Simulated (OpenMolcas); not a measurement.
# doublet CH2S+ at 6 levels

Wanted: a comparison of 6 runs (UHF/STO-3G, U-r2SCAN/STO-3G, UM06-2X/STO-3G, UPBE/STO-3G, ROMP2/STO-3G, ROCCSD/STO-3G) of doublet CH2S+. 

The results are computed with OpenMolcas 26.06.

## 1. Starting point

The species is CH2S+ (4 atoms), meant as a doublet with charge +1. SMILES of the parent species: `C=S`. The coordinates come from a GFN2-xTB relaxation. That shape belongs to the parent species and isn't relaxed for this state.

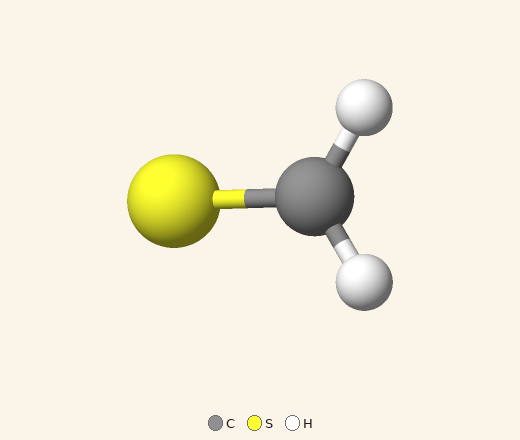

Viewed from a chosen angle; carbon grey, sulfur yellow, hydrogen white.

## 2. A single-point energy at UHF/STO-3G (run 1)

calc.input reads:

```
&GATEWAY
 BasLib = $CurrDir
 Coord
 4
 angstrom
 C       -0.103460      -0.036520      -0.043170
 S        1.306350       0.455340       0.546390
 H       -0.966820      -0.175180       0.594040
 H       -0.236060      -0.243640      -1.097260
 Basis = STO-3G
 Group = NoSym

&SEWARD

&SCF
 UHF
 Charge = 1
 Spin = 2
 Thresholds = 1e-10 1e-07 1e-07 1e-05
 PrOrbitals = 1 1
```

The basis set STO-3G is read from a file made from the Basis Set Exchange's data (not shown).

Command:

```bash
$ export MOLCAS_MEM=1860
$ pymolcas calc.input > calc.log
```

What it wrote:

```text
--- Start Module: gateway ---
[...]
--- Stop Module: gateway /rc=_RC_ALL_IS_WELL_ ---
--- Start Module: seward ---
[...]
      Basis functions           16
--- Stop Module: seward /rc=_RC_ALL_IS_WELL_ ---
--- Start Module: scf ---
[...]
       Convergence after  35 Iterations
[...]
::    Total SCF energy                               -431.4820611688
[...]
      Total spin, S                                     0.7137036817
[...]
      Total electronic charge=   23.000000
      Total            charge=    1.000000
[...]
      Dipole Moment (debye):
      Origin of the operator (angstrom)=    0.8549    0.2979    0.3576
                   X= -1.0024E+00               Y= -3.4868E-01               Z= -4.1968E-01           Total=  1.1412E+00
      Center of Charge (angstrom)
[...]
--- Stop Module: scf /rc=_RC_ALL_IS_WELL_ ---
[...]
```

Wall time 1.4 s (1 thread of Intel Xeon 6975P-C (Granite Rapids), shared host); peak memory 0.37 GiB.

## 3. The energy at U-r2SCAN/STO-3G (run 2)

calc.inp reads:

```
* CH2S Kohn-Sham DFT
&gateway
baslib = $CurrDir
coord
4
angstrom
C       -0.103460      -0.036520      -0.043170
S        1.306350       0.455340       0.546390
H       -0.966820      -0.175180       0.594040
H       -0.236060      -0.243640      -1.097260
basis = STO-3G
group = NoSym
&seward
gridinput
Grid=UltraFine
End of Grid
&scf
uhf
charge = 1
spin = 2
ksdft = 2
1.0 MGGA_X_R2SCAN
1.0 MGGA_C_R2SCAN
thresholds = 1e-10 1e-07 1e-07 1e-05
prorbitals = 1 1
```

The basis set STO-3G is read from a file made from the Basis Set Exchange's data (not shown).

Command:

```bash
$ export MOLCAS_MEM=1860
$ pymolcas calc.inp > calc.log
```

What it wrote:

```text
--- Start Module: gateway ---
[...]
--- Stop Module: gateway /rc=_RC_ALL_IS_WELL_ ---
--- Start Module: seward ---
[...]
      Basis functions           16
--- Stop Module: seward /rc=_RC_ALL_IS_WELL_ ---
--- Start Module: scf ---
[...]
       Convergence after  18 Iterations
[...]
::    Total KS-DFT energy                            -432.2692446702
[...]
      Total spin, S                                     0.5217284449
[...]
      Total electronic charge=   23.000000
      Total            charge=    1.000000
[...]
      Dipole Moment (debye):
      Origin of the operator (angstrom)=    0.8549    0.2979    0.3576
                   X= -1.4309E+00               Y= -4.9801E-01               Z= -5.9891E-01           Total=  1.6292E+00
      Center of Charge (angstrom)
[...]
--- Stop Module: scf /rc=_RC_ALL_IS_WELL_ ---
[...]
```

It took 5.4 s on 1 thread of Intel Xeon 6975P-C (Granite Rapids), shared host; peak memory 0.37 GiB.

Runs 3 to 4 aren't shown in full; the table further down has their settings and results.

## 4. A single-point energy at ROMP2/STO-3G (run 5)

calc.input reads:

```
&GATEWAY
 BASLIB
 $CurrDir
 COORD
 4
 angstrom
 C       -0.103460      -0.036520      -0.043170
 S        1.306350       0.455340       0.546390
 H       -0.966820      -0.175180       0.594040
 H       -0.236060      -0.243640      -1.097260
 BASIS
 STO-3G
 GROUP
 NoSym

&SEWARD

&SCF
 UHF
 CHARGE
 1
 SPIN
 2
 THRESHOLDS
 1e-10 1e-07 1e-07 1e-05
 PRORBITALS
 1 1

&RASSCF
 FILEORB
 $Project.UnaOrb
 SPIN
 2
 NACTEL
 1 0 0
 INACTIVE
 11
 RAS2
 1
 OUTORBITALS
 Canonical
 ORBLISTING
 Nothing

&CASPT2
 IPEA
 0.0
 FROZEN
 6
```

The basis set STO-3G is read from a file made from the Basis Set Exchange's data (not shown).

Command:

```bash
$ export MOLCAS_MEM=1860
$ pymolcas calc.input > calc.log
```

What it wrote:

```text
--- Start Module: gateway ---
[...]
--- Stop Module: gateway /rc=_RC_ALL_IS_WELL_ ---
[...]
      Basis functions           16
[...]
       Convergence after  35 Iterations
[...]
::    Total SCF energy                               -431.4820611688
[...]
      Total spin, S                                     0.7137036817
[...]
--- Start Module: rasscf ---
[...]
      Number of active orbitals                  1
[...]
      Spin quantum number                      0.5
[...]
      Active orbitals                            1
[...]
      Number of CSFs                             1
[...]
      Number of root(s) required                 1
[...]
      Convergence after 11 iterations
[...]
      printout of CI-coefficients larger than  0.05 for root  1
      energy=    -431.466171
      conf/sym  1     Coeff  Weight
             1  u   1.00000 1.00000
      Natural orbitals and occupation numbers for root  1
      sym 1:   1.000000
      ************************************************************************************************************************
      *                                                    Final results                                                     *
[...]
::    RASSCF root number  1 Total energy:   -431.46617098
[...]
      Total electronic charge=   23.000000
      Total            charge=    1.000000
[...]
      Dipole Moment (debye):
      Origin of the operator (angstrom)=    0.8549    0.2979    0.3576
                   X= -1.8925E+00               Y= -6.5931E-01               Z= -7.9197E-01           Total=  2.1549E+00
      Center of Charge (angstrom)
[...]
--- Stop Module: rasscf /rc=_RC_ALL_IS_WELL_ ---
--- Start Module: caspt2 ---
[...]
 ###    WARNING: User changed nr of frozen orbitals.                         ###
 ###############################################################################
[...]
      E2 (Variational):          -0.0957120558
      Total energy:            -431.5618830398
[...]
      Reference weight:           0.94671
[...]
::    CASPT2 Root  1     Total energy:   -431.56188304
[...]
--- Stop Module: caspt2 /rc=_RC_ALL_IS_WELL_ ---
[...]
```

It took 1.9 s on 1 thread of Intel Xeon 6975P-C (Granite Rapids), shared host; peak memory 0.37 GiB.

## 5. A single-point energy at ROCCSD/STO-3G (run 6)

calc.input reads:

```
* CH2S CCSD

&GATEWAY
 BASLIB=$CurrDir
 COORD
 4
 angstrom
 C       -0.103460      -0.036520      -0.043170
 S        1.306350       0.455340       0.546390
 H       -0.966820      -0.175180       0.594040
 H       -0.236060      -0.243640      -1.097260
 BASIS=STO-3G
 GROUP=NoSym

&SEWARD

&SCF
 UHF
 CHARGE=1
 SPIN=2
 THRESHOLDS=1e-10 1e-07 1e-07 1e-05
 PRORBITALS=1 1

&RASSCF
 FILEORB=$Project.UnaOrb
 SPIN=2
 NACTEL=1 0 0
 INACTIVE=11
 RAS2=1
 OUTORBITALS=Canonical
 ORBLISTING=Nothing

&MOTRA
 JOBIPH
 FROZEN=6

&CCSDT
 CCSD
 ITERATIONS=80
 ACCURACY=1e-08
 EXTRAPOLATION=5 4
```

The basis set STO-3G is read from a file made from the Basis Set Exchange's data (not shown).

Command:

```bash
$ export MOLCAS_MEM=1860
$ pymolcas calc.input > calc.log
```

What it wrote:

```text
--- Start Module: gateway ---
[...]
--- Stop Module: gateway /rc=_RC_ALL_IS_WELL_ ---
[...]
      Basis functions           16
[...]
       Convergence after  35 Iterations
[...]
::    Total SCF energy                               -431.4820611688
[...]
      Total spin, S                                     0.7137036817
[...]
      Number of active orbitals                  1
[...]
      Spin quantum number                      0.5
[...]
      Active orbitals                            1
[...]
      Number of CSFs                             1
[...]
      Number of root(s) required                 1
[...]
      Convergence after 11 iterations
[...]
      printout of CI-coefficients larger than  0.05 for root  1
      energy=    -431.466171
      conf/sym  1     Coeff  Weight
             1  u   1.00000 1.00000
      Natural orbitals and occupation numbers for root  1
      sym 1:   1.000000
      ************************************************************************************************************************
      *                                                    Final results                                                     *
[...]
::    RASSCF root number  1 Total energy:   -431.46617098
[...]
      Total electronic charge=   23.000000
      Total            charge=    1.000000
[...]
      Dipole Moment (debye):
      Origin of the operator (angstrom)=    0.8549    0.2979    0.3576
                   X= -1.8925E+00               Y= -6.5931E-01               Z= -7.9197E-01           Total=  2.1549E+00
      Center of Charge (angstrom)
[...]
--- Start Module: motra ---
[...]
      *** WARNING: Default frozen orbitals is overwritten by user input.
      *** Default values:   6
[...]
--- Stop Module: motra /rc=_RC_ALL_IS_WELL_ ---
--- Start Module: ccsdt ---
[...]
      Convergence after                    23  Iterations
      Total energy (diff) :    -431.58766748      -0.00000000
[...]
--- Stop Module: ccsdt /rc=_RC_ALL_IS_WELL_ ---
[...]
```

It took 2.4 s on 1 thread of Intel Xeon 6975P-C (Granite Rapids), shared host; peak memory 0.37 GiB.

## 6. The series

| run | level | integration grid | frozen core orbitals | energy (Eh) | HOMO energy (eV) | LUMO energy (eV) | ⟨S²⟩ | wall time |
| --- | --- | --- | --- | --- | --- | --- | --- | --- |
| 1 | UHF/STO-3G | – | – | -431.482061 | -19.01 | -4.81 | 1.223 | 1.4 s |
| 2 | U-r2SCAN/STO-3G | UltraFine | – | -432.269245 | -14.21 | -11.26 | 0.794 | 5.4 s |
| 3 | UM06-2X/STO-3G | UltraFine | – | -432.306949 | -16.42 | -9.26 | 0.779 | 5.4 s |
| 4 | UPBE/STO-3G | UltraFine | – | -432.068439 | -13.78 | -11.76 | 0.761 | 3.9 s |
| 5 | ROMP2/STO-3G | – | 6 | -431.561883 | – | – | – | 1.9 s |
| 6 | ROCCSD/STO-3G | – | 6 | -431.587667 | – | – | – | 2.4 s |

## 7. What came out

```
           quantity          value
run 6: total energy  -431.58767 Eh
```

What this shows: Totals of different functionals can't be ranked against each other. In runs 1, 2, 3, 4, 5, 6 the basis is minimal, so the values are rough. Spin contamination of the reference: run 1 ⟨S²⟩ = 1.22. All runs together took 21 s, the longest 5.4 s.
